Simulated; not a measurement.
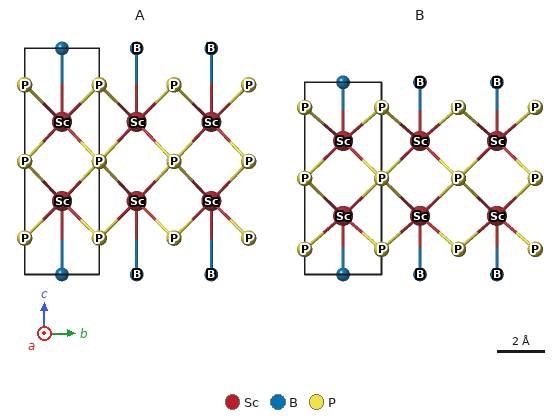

Two geometries of solid Sc2BP3 (a generated structure, set up in P4/mmm) (coarse preliminary run), drawn at one scale. One is the start of a relaxation, the other its converged end. The picture is a ball-and-stick view of the cell of the calculation, repeated 1 × 3 × 1 with one cell outlined, seen along the a axis.

Level of theory: DFT PBE, scalar-relativistic, plane waves, PAW. Set-up: plane-wave cutoff 420 eV; k-point mesh 6 × 6 × 2; occupations gaussian; smearing width 0.1 eV; no spin polarisation; cell and atoms relaxed; force threshold 0.04 eV/Å; at most 70 steps.

**Which of the two is the end point?**

Structure B is the relaxed one. The largest moves relative to the cell, 0.25 Å, are those of P atoms. Largest moves by element: P 0.25 Å, Sc 0.16 Å. B stays in place. The volume changes by −9.8 %, with a = b 3.208 → 3.305 Å (+3.0 %), c 9.714 → 8.257 Å (−15.0 %). Some distances before and after: P–P 3.127 → 2.159 Å, B–Sc 3.155 → 2.519 Å, Sc–Sc 3.403 → 3.218 Å, Sc–Sc 3.208 → 3.305 Å. New near contacts form: P–P (3.13 → 2.16 Å). Among the angles between lasting bonds that change: Sc–P–Sc 109.9° → 116.7°, Sc–P–Sc 70.7° → 74.0°. The space group stays P4/mmm (No. 123). Over 5 accepted moves (6 points after the start) the energy falls by 351 meV per atom. Largest force component: 0.55 eV/Å at the start, 0.04 eV/Å at the end. The pressure goes from −4.44 to 0.22 GPa. At 1 point the geometry stayed and the basis and grid were re-selected for the new cell (energy shift of 0.1 meV per atom at most each time). Cost: 14 s on 1 thread of Intel(R) Xeon(R) 6975P-C (Granite Rapids) (shared host), peak memory 0.46 GiB.
